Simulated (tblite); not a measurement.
**Run report: RuNHO₃ (charge −1), frequency calculation**

System: RuNHO₃, charge −1, multiplicity 2.
Method: GFN2-xTB harmonic vibrations, gas phase (tblite 0.8.0).

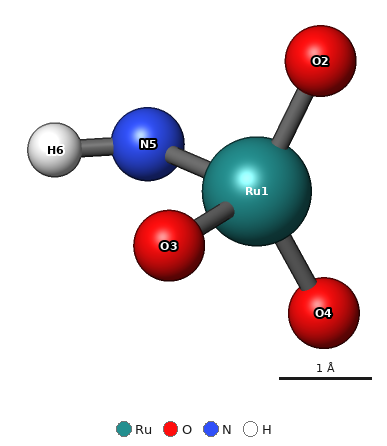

**Figure 1.** The structure (ball-and-stick view, seen at a tilt; atoms are numbered from 1 in the order of the input). Sticks mark near contacts. Bond lengths as drawn: H–N 1.02 Å, N–Ru 1.77 Å and O–Ru 1.66 to 1.73 Å.

## Input file
```
{"job": {"kind": "ir", "xc": "GFN2-xTB", "basis": "xTB"}, "charge": -1, "multiplicity": 2}
Ru     0.098399     0.462015     0.220995
O      0.280317     0.285735     1.861913
O      1.635799     0.132154    -0.489120
O     -0.545551     1.740627    -0.621183
N     -0.906915    -0.917618    -0.252855
H     -0.549961    -1.699515    -0.809240
```

The first line tells a small driver script what to run in tblite; the rest is the geometry in Å.

Machine: 1 CPU thread, shared host.

Command:
```bash
OMP_NUM_THREADS=1 python <driver script> task.json out
```

## What the program printed
```
mode    cm-1     km/mol
  1     118.1     22.26
  2     234.2     40.19
  3     241.5     44.29
  4     271.0     43.79
  5     281.6     22.50
  6     304.0     66.11
  7     640.6    233.24
  8     682.6     70.44
  9     722.4    161.12
 10     751.3    178.17
 11     761.5      8.67
 12    3223.7     59.54
ZPE 49.242  H(298)-E 68.534  G(298)-E -32.757 kJ/mol  S 339.73 J/(mol K)
```

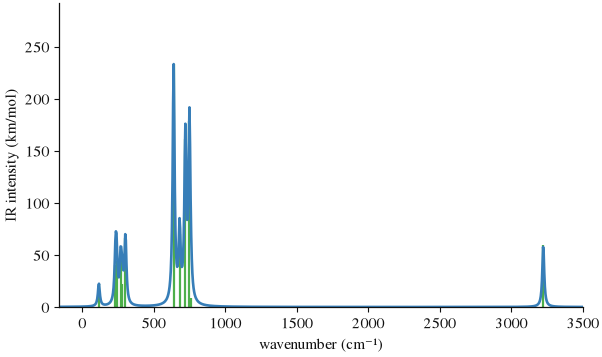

**Figure 2.** Harmonic infrared spectrum, unscaled: sticks (degenerate modes added up, dark ones marked on the axis) with a Lorentzian envelope of 16 cm⁻¹ full width, scaled to the tallest stick. 12 modes from 118 to 3224 cm⁻¹, none imaginary. The strongest line is at 641 cm⁻¹ (233 km/mol). All modes, in cm⁻¹ (km/mol): 118 (22), 234 (40), 242 (44), 271 (44), 282 (22), 304 (66), 641 (233), 683 (70), 722 (161), 751 (178), 762 (8.7), 3224 (60).

## Results in brief

```csv
quantity,value
outcome,converged
total energy,−513.5072 eV
zero-point energy,11.7690 kcal/mol
peak memory,0.45 GiB
```

Time and hardware: the GFN2-xTB harmonic vibrations run behind this (6 atoms in its input) took 0.13 s of wall time on one thread of Intel Xeon 6975P-C. The machine was shared, so the time is rough.
